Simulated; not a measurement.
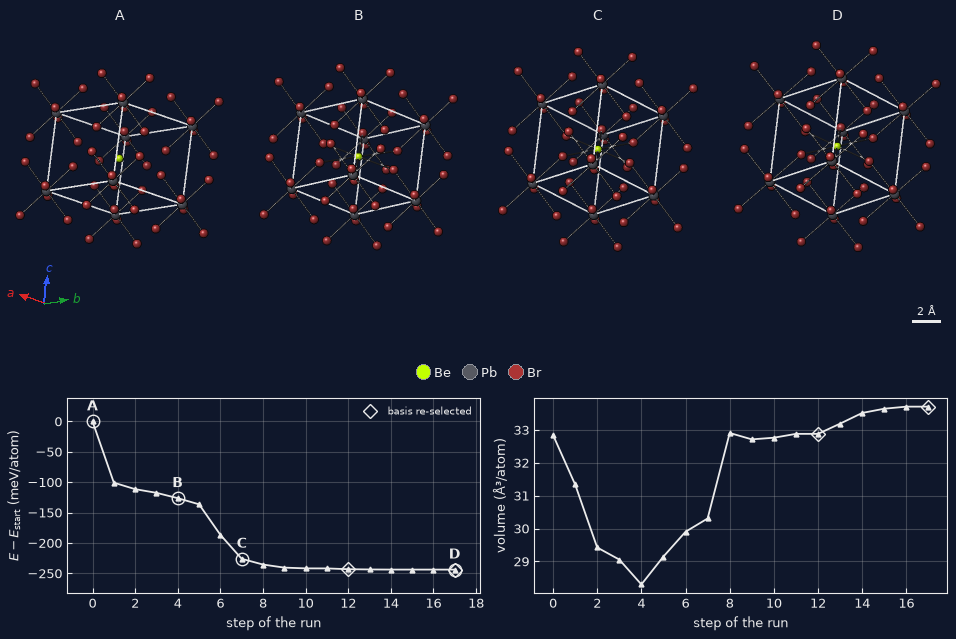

Frames of a relaxation of a crystal of BePbBr₆ (built on the LaAlH6-166 type type), marked on the history of the run. The picture is a ball-and-stick view of the cell of the calculation, seen from a free direction.

Theory: DFT, PBEsol, plane waves, PAW. Set-up: plane-wave cutoff 420 eV; k-point mesh 4 × 4 × 4; occupations fermi dirac; smearing width 0.03 eV; no spin polarisation; cell and atoms relaxed; force threshold 0.01 eV/Å; at most 120 steps.

What happens along the run?

The largest moves relative to the cell, 0.58 Å, are those of Br atoms. Pb and Be stay in place. Cell: a = b = c 6.481 → 6.464 Å (−0.3 %), α 98.3° → 88.3°, β 98.3° → 88.3°, γ 98.3° → 88.3°. Volume +2.6 %. Near-neighbour distances that change, for instance: Be–Br 3.670 → 2.832 Å, Br–Br 3.672 → 2.839 Å, Br–Pb 2.588 → 2.979 Å. Among the angles between lasting bonds that change: Br–Pb–Br 83.6° → 87.1°, Br–Pb–Br 96.4° → 92.9°. The space group stays R-3m (No. 166). Over 15 accepted moves (17 points after the start) the energy falls by 244 meV per atom. Largest force component: 1.2 eV/Å at the start, 0.00028 eV/Å at the end. Pressure: 1.59 GPa at the start and 0.00 GPa at the end. The SCF was repeated twice at an unchanged geometry on a basis and grid sized afresh for the cell, which shifted the energy by 1.3 meV per atom at most. Energy changes below include the shifts from bases selected anew. From step 0 to 4: Br atoms move most (0.28 Å), volume −13.8 %, energy −126 meV per atom. From step 4 to 7: Br atoms move most (0.27 Å), volume +7.1 %, energy −99.7 meV per atom. From step 7 to 17: Br atoms move most (0.12 Å), volume +11.2 %, energy −17.8 meV per atom.

Cost: the PBEsol relaxation behind this (8 atoms in its input) took 33 s of wall time on 4 threads of Arm Neoverse V2, with a peak memory of 0.67 GiB. Launch command: `dft run input.yaml --threads 4 --pin off --max-ram 4608MiB --backend cpu --events-out ev --progress --plain --runs-dir out`. The host was shared, and the program was a development build.
